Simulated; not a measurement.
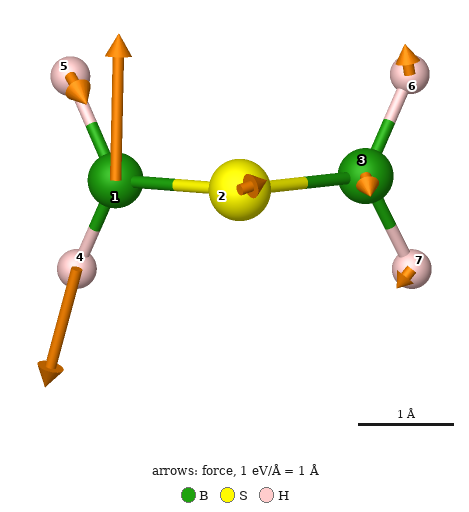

Starting geometry of B2H4S with the computed forces as orange arrows. The picture is a ball-and-stick view, seen face on.

The run prepares the start of a later molecular dynamics calculation, from a guessed geometry.

The calculation used RKS PBE-D4/def2-SVP.

Input
```yaml
crystal:
  periodic: [false, false, false]
  atoms:
    - { symbol: B, position_ang: [-1.2223, -0.1735, -0.4721] }
    - { symbol: S, position_ang: [-0.4039, -0.7185, 1.0769] }
    - { symbol: B, position_ang: [1.1956, 0.0687, 0.5379] }
    - { symbol: H, position_ang: [-1.2077, -0.802, -1.4503] }
    - { symbol: H, position_ang: [-1.8079, 0.9151, -0.5177] }
    - { symbol: H, position_ang: [1.4762, 1.1954, 0.8605] }
    - { symbol: H, position_ang: [2.0313, -0.5532, -0.0809] }
basis:
  gaussian: { orbitals: def2-SVP }
hamiltonian:
  xc: pbe
  dispersion: d4
relax:
  f_tol: 0.02
  max_steps: 40
scf:
  lower_state_search: "off"
```

Run as
```bash
dft run input.yaml --threads 1 --pin off --max-ram 2048MiB --backend cpu --events-out ev --progress --plain --runs-dir out
```

**What follows when this structure is relaxed?**

It isn't relaxed: the largest force vector, on B1, is 1.56 eV/Å. The final displacements have little in common with the starting forces (cosine between the two patterns 0.07). The largest move after the best rigid fit is that of S2, 1.27 Å. Largest moves by element: S 1.27 Å, H 1.12 Å, B 0.13 Å. Near-neighbour distances that change, for instance: S2–B3 1.862 → 1.812 Å, B1–H4 1.163 → 1.212 Å, B1–H5 1.237 → 1.212 Å, B1–S2 1.835 → 1.812 Å. Bond angles that change, for instance: B1–S2–B3 90.8° → 103.8°, H4–B1–H5 116.8° → 123.1°, S2–B3–H6 121.2° → 116.5°. Among other motions, groups turn about S2–B3 by about 90°, B1–S2 by about 90°. After 11 geometry steps the energy has fallen by 29.8 kcal/mol. The largest force component goes from 1.3 to 0.0059 eV/Å.

The PBE-D4/def2-SVP relaxation behind this (7 atoms in its input) took 6.2 s of wall time on one thread of Intel Xeon 6975P-C (Granite Rapids). The host was shared, so the time is rough. The program was a development build.
